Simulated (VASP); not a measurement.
# 1T-PdTe₂ monolayer: electron bands

1T-PdTe₂ monolayer, a = 3.958 Å in the plane. These bands were taken from a PBE calculation with spin–orbit coupling by VASP (a plane-wave cutoff of 350 eV and 9 × 9 × 1 k-points). Dots are the computed points. Zero is the Fermi level.

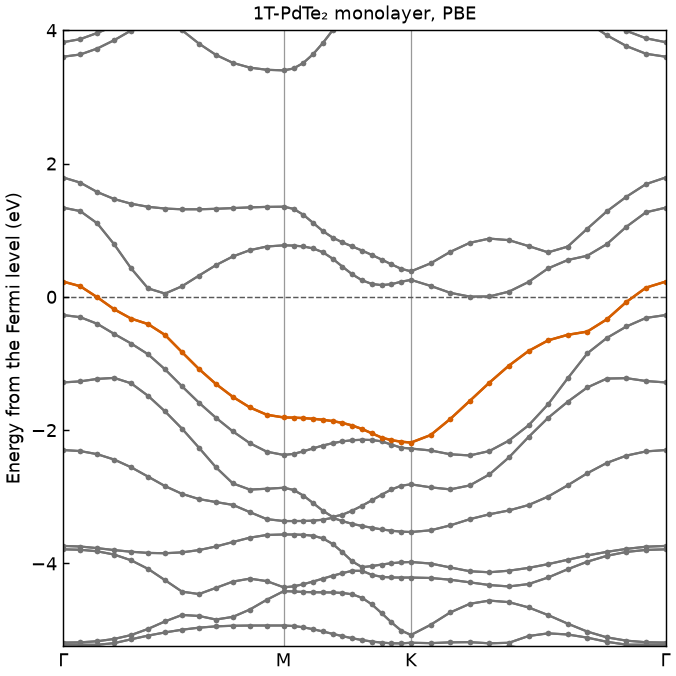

One band crosses the Fermi level on these lines, each for both spins, so there is no gap. It runs from −2.19 eV at K to 0.23 eV at Γ.

Cost of the run (VASP, SCF and bands, PBE+D3(BJ), spin-orbit, Te2Pd, 3 atoms, k-mesh 9×9×1, cutoff 350 eV): 72 s of wall time on 4 MPI ranks of Intel Xeon 6975P-C (Granite Rapids), shared host.
